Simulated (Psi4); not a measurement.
# Run report: COP (charge −1), geometry relaxation (part 2 of 3)

Continued. System: COP, charge −1. Method: HF/6-311G**, RHF (Psi4 1.11). The geometry comes from this level: GFN2-xTB.

Geometry of the input (Å):
```
O  0.7772  0.9277  0.5293
C  0.0765  0.0906  0.0522
P  -0.8538  -1.0183  -0.5815
```

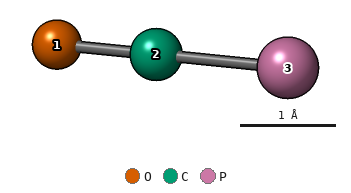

*The structure as given in the input (ball-and-stick view, seen at a tilt; atoms are numbered from 1 in the order of the input).*

### The program's output, continued
```
    J tasked:                   Yes
    K tasked:                   Yes
    wK tasked:                   No
    Memory [MiB]:              1144
    Algorithm:                 Core
    Schwarz Cutoff:           1E-12
    Mask sparsity (%):       3.5380
    Fitting Condition:        1E-10

   => Auxiliary Basis Set <=

  Basis Set: (6-311G** AUX)
    Blend: CC-PVTZ-JKFIT
    Number of shells: 87
    Number of basis functions: 279
    Number of Cartesian functions: 337
    Spherical Harmonics?: true
    Max angular momentum: 4

  Minimum eigenvalue in the overlap matrix is 9.8796256461E-03.
  Reciprocal condition number of the overlap matrix is 2.4567933438E-03.
    Using symmetric orthogonalization.

  ==> Pre-Iterations <==

  SCF Guess: Orbitals guess was supplied from a previous computation.

   -------------------------------------------------------
    Irrep   Nso     Nmo     Nalpha   Nbeta   Ndocc  Nsocc
   -------------------------------------------------------
     A'        45      45      12      12      12       0
     A"        17      17       3       3       3       0
   -------------------------------------------------------
    Total      62      62      15      15      15       0
   -------------------------------------------------------

  ==> Iterations <==

                           Total Energy        Delta E     RMS |[F,P]|

   @DF-RHF iter   0:  -453.52394971967567   -4.53524e+02   2.93613e-03
   @DF-RHF iter   1:  -453.50775245081968    1.61973e-02   6.14718e-04 ADIIS/DIIS
   @DF-RHF iter   2:  -453.50792306231273   -1.70611e-04   5.17806e-04 ADIIS/DIIS
   @DF-RHF iter   3:  -453.50819944496033   -2.76383e-04   5.34464e-05 DIIS
   @DF-RHF iter   4:  -453.50820692033557   -7.47538e-06   2.40271e-05 DIIS
   @DF-RHF iter   5:  -453.50820870423257   -1.78390e-06   6.89457e-06 DIIS
   @DF-RHF iter   6:  -453.50820879469717   -9.04646e-08   3.13260e-06 DIIS
   @DF-RHF iter   7:  -453.50820881331123   -1.86141e-08   4.41171e-07 DIIS
   @DF-RHF iter   8:  -453.50820881366724   -3.56010e-10   1.46138e-07 DIIS
   @DF-RHF iter   9:  -453.50820881370555   -3.83125e-11   3.52219e-08 DIIS
   @DF-RHF iter  10:  -453.50820881370930   -3.75167e-12   7.34364e-09 DIIS
  Energy and wave function converged.

  ==> Post-Iterations <==

    Final Occupation by Irrep:
             Ap   App
    DOCC [    12,    3 ]
    NA   [    12,    3 ]
    NB   [    12,    3 ]

  @DF-RHF Final Energy:  -453.50820881370930

   => Energetics <=

    Nuclear Repulsion Energy =             73.9909496688638768
    One-Electron Energy =                -779.9854296845070394
    Two-Electron Energy =                 252.4862712019338460
    Total Energy =                       -453.5082088137093024

Computation Completed

Properties will be evaluated at   0.000000,   0.000000,   0.000000 [a0]

Properties computed using the SCF density matrix

 Multipole Moments:

 ------------------------------------------------------------------------------------
     Multipole            Electronic (a.u.)      Nuclear  (a.u.)        Total (a.u.)
 ------------------------------------------------------------------------------------

 L = 1.  Multiply by 2.5417464519 to convert [e a0] to [Debye]
 Dipole X            :         -0.3387238            0.7144982            0.3757744
 Dipole Y            :         -0.3353902            0.7072933            0.3719031
 Dipole Z            :          0.0000000            0.0000000            0.0000000
 Magnitude           :                                                    0.5286950

 ------------------------------------------------------------------------------------

	total time  =          0 seconds =       0.00 minutes

         ------------------------------------------------------------
                                   SCF GRAD
         ------------------------------------------------------------

  ==> Geometry <==

    Molecular point group: cs
    Full point group: C1v

    Geometry (in Angstrom), charge = -1, multiplicity = 1:

       Center              X                  Y                   Z               Mass
    ------------   -----------------  -----------------  -----------------  -----------------
         O            1.209175359418     1.197118970640     0.000000000000    15.994914619570
         C            0.376415109338     0.372435174471     0.000000000000    12.000000000000
         P           -0.770253156438    -0.762485287377     0.000000000000    30.973761998420

  Nuclear repulsion =   73.990949668863877

   => Auxiliary Basis Set <=

  Basis Set: (6-311G** AUX)
    Blend: CC-PVTZ-JKFIT
    Number of shells: 87
    Number of basis functions: 279
    Number of Cartesian functions: 337
    Spherical Harmonics?: true
    Max angular momentum: 4

  -Total Gradient:
     Atom            X                  Y                   Z
    ------   -----------------  -----------------  -----------------
       1        0.010151521364     0.010085767356     0.000000000000
       2       -0.015976388416    -0.015874708210     0.000000000000
       3        0.005824867056     0.005788940853     0.000000000000

	total time  =          0 seconds =       0.00 minutes

    			-----------------------------------------

    			 OPTKING 3.0: for geometry optimizations

    			        with contributions from

    			-----------------------------------------

	                            ===> Fragment 1 <==

	 Z (Atomic Numbers)          Masses                          Geom
	       8.000000            15.994915          2.28501027  2.26222699  0.00000000
	       6.000000            12.000000          0.71132147  0.70380048  0.00000000
	      15.000000            30.973762         -1.45556751 -1.44088837  0.00000000

	 - Coordinate -           - BOHR/RAD -       - ANG/DEG -
	 R(1,2)           =         2.214766           1.172004
	 R(2,3)           =         3.048786           1.613348
	 L(1,2,3)         =         3.141317         179.984180
	 l(1,2,3)         =         3.141593         180.000000

	        --- Internal Coordinate Step in ANG or DEG, aJ/ANG or AJ/DEG ---
	-------------------------------------------------------------------------------
	           Coordinate      Previous         Force          Change          New
	           ----------      --------        ------          ------        ------
	               R(1,2)       1.17200       -0.11790       -0.00977       1.16223
	               R(2,3)       1.61335        0.06766        0.01110       1.62445
	             L(1,2,3)     179.98418        0.00000        0.01584     180.00002
	             l(1,2,3)     180.00000        0.00000        0.00000     180.00000
	-------------------------------------------------------------------------------

	                                 ==> Convergence Check <==

	Measures of convergence in internal coordinates in au.

	Criteria marked as inactive (o), active & met (*), and active & unmet ( ).

	----------------------------------------------------------------------------------------------
	   Step    Total Energy     Delta E     Max Force     RMS Force      Max Disp      RMS Disp
	----------------------------------------------------------------------------------------------
	  Convergence Criteria     1.00e-06 *    3.00e-04 *             o    1.20e-03 *             o
	----------------------------------------------------------------------------------------------
	     2    -453.50820881   -2.34e-03      1.43e-02      8.25e-03 o    2.10e-02      1.40e-02 o  ~
	----------------------------------------------------------------------------------------------

Next Geometry in Ang
	Fragment 1 (Ang)

	    O   1.2072269640   1.1950884064   0.0000000000
	    C   0.3812729531   0.3774187799   0.0000000000
	    P  -0.7731626048  -0.7654383286   0.0000000000

    Structure for next step:
    Molecular point group: cs
    Full point group: C_inf_v

    Geometry (in Angstrom), charge = -1, multiplicity = 1:

    O            0.000000235596     0.000000000000     1.700239518210
    C            0.000000235596     0.000000000000     0.538007335620
    P           -0.000000212938     0.000000000000    -1.086444518937

gradient() will perform analytic gradient computation.

  ==> Geometry <==

    Molecular point group: cs
    Full point group: C_inf_v

    Geometry (in Angstrom), charge = -1, multiplicity = 1:

       Center              X                  Y                   Z               Mass
    ------------   -----------------  -----------------  -----------------  -----------------
         O            0.000000235596     0.000000000000     1.700239518210    15.994914619570
         C            0.000000235596     0.000000000000     0.538007335620    12.000000000000
         P           -0.000000212938     0.000000000000    -1.086444518937    30.973761998420

  Running in cs symmetry.

  Rotational constants: A = ************  B =      0.19540  C =      0.19540 [cm^-1]
  Rotational constants: A = ************  B =   5857.97292  C =   5857.97292 [MHz]
  Nuclear repulsion =   73.960491921858662

  Charge       = -1
  Multiplicity = 1
  Electrons    = 30
  Nalpha       = 15
  Nbeta        = 15

  ==> MemDFJK: Density-Fitted J/K Matrices <==

    J tasked:                   Yes
    K tasked:                   Yes
    wK tasked:                   No
    Memory [MiB]:              1144
    Algorithm:                 Core
    Schwarz Cutoff:           1E-12
    Mask sparsity (%):       3.8502
    Fitting Condition:        1E-10

   => Auxiliary Basis Set <=

  Basis Set: (6-311G** AUX)
    Blend: CC-PVTZ-JKFIT
    Number of shells: 87
    Number of basis functions: 279
    Number of Cartesian functions: 337
    Spherical Harmonics?: true
    Max angular momentum: 4

  Minimum eigenvalue in the overlap matrix is 9.9760808084E-03.
  Reciprocal condition number of the overlap matrix is 2.4809799419E-03.
    Using symmetric orthogonalization.

  ==> Iterations <==

                           Total Energy        Delta E     RMS |[F,P]|

   @DF-RHF iter   0:  -452.57414999903347   -4.52574e+02   4.67281e-02
   @DF-RHF iter   1:  -452.99322576984736   -4.19076e-01   1.92611e-02 ADIIS/DIIS
   @DF-RHF iter   2:  -453.17241988046868   -1.79194e-01   1.62187e-02 ADIIS/DIIS
   @DF-RHF iter   3:  -453.50210917814638   -3.29689e-01   1.82472e-03 ADIIS/DIIS
   @DF-RHF iter   4:  -453.50665620338458   -4.54703e-03   1.11291e-03 ADIIS/DIIS
   @DF-RHF iter   5:  -453.50812201992954   -1.46582e-03   2.84838e-04 ADIIS/DIIS
   @DF-RHF iter   6:  -453.50833942724734   -2.17407e-04   9.74573e-05 DIIS
   @DF-RHF iter   7:  -453.50839767867717   -5.82514e-05   4.62954e-05 DIIS
   @DF-RHF iter   8:  -453.50841848670416   -2.08080e-05   2.18318e-05 DIIS
   @DF-RHF iter   9:  -453.50842463800484   -6.15130e-06   8.90099e-06 DIIS
   @DF-RHF iter  10:  -453.50842555399498   -9.15990e-07   1.89652e-06 DIIS
   @DF-RHF iter  11:  -453.50842557817839   -2.41834e-08   4.64927e-07 DIIS
   @DF-RHF iter  12:  -453.50842557902280   -8.44409e-10   1.14388e-07 DIIS
   @DF-RHF iter  13:  -453.50842557906185   -3.90514e-11   3.04677e-08 DIIS
   @DF-RHF iter  14:  -453.50842557906350   -1.64846e-12   9.61183e-09 DIIS
  Energy and wave function converged.

  ==> Post-Iterations <==

    Final Occupation by Irrep:
             Ap   App
    DOCC [    12,    3 ]
    NA   [    12,    3 ]
    NB   [    12,    3 ]

  @DF-RHF Final Energy:  -453.50842557906350

   => Energetics <=

    Nuclear Repulsion Energy =             73.9604919218586616
    One-Electron Energy =                -779.8694289305093434
    Two-Electron Energy =                 252.4005114295871977
    Total Energy =                       -453.5084255790634984

Computation Completed

Properties will be evaluated at   0.000000,   0.000000,   0.000000 [a0]

Properties computed using the SCF density matrix

 Multipole Moments:

 ------------------------------------------------------------------------------------
     Multipole            Electronic (a.u.)      Nuclear  (a.u.)        Total (a.u.)
 ------------------------------------------------------------------------------------

 L = 1.  Multiply by 2.5417464519 to convert [e a0] to [Debye]
 Dipole X            :          0.0000000            0.0000002            0.0000002
 Dipole Y            :          0.0000000            0.0000000            0.0000000
 Dipole Z            :         -0.4004462            1.0077765            0.6073304
 Magnitude           :                                                    0.6073304

 ------------------------------------------------------------------------------------

	total time  =          0 seconds =       0.00 minutes

         ------------------------------------------------------------
                                   SCF GRAD
         ------------------------------------------------------------

  ==> Geometry <==

    Molecular point group: cs
    Full point group: C_inf_v

    Geometry (in Angstrom), charge = -1, multiplicity = 1:

       Center              X                  Y                   Z               Mass
    ------------   -----------------  -----------------  -----------------  -----------------
         O            0.000000235596     0.000000000000     1.700239518210    15.994914619570
         C            0.000000235596     0.000000000000     0.538007335620    12.000000000000
         P           -0.000000212938     0.000000000000    -1.086444518937    30.973761998420

  Nuclear repulsion =   73.960491921858647

   => Auxiliary Basis Set <=

  Basis Set: (6-311G** AUX)
    Blend: CC-PVTZ-JKFIT
    Number of shells: 87
    Number of basis functions: 279
    Number of Cartesian functions: 337
    Spherical Harmonics?: true
    Max angular momentum: 4

  -Total Gradient:
     Atom            X                  Y                   Z
    ------   -----------------  -----------------  -----------------
       1        0.000000004923     0.000000000000    -0.001617451615
       2        0.000000005231     0.000000000000     0.000419362801
       3       -0.000000010154     0.000000000000     0.001198088811

	total time  =          0 seconds =       0.00 minutes

    			-----------------------------------------

    			 OPTKING 3.0: for geometry optimizations

    			        with contributions from
```

Time and hardware: the Psi4 run behind this (3 atoms in its input) took 3.3 s on one thread of Intel Xeon 6975P-C (Granite Rapids). Command: `psi4 -n 1 calc.dat calc.out`. The host was shared with other jobs.
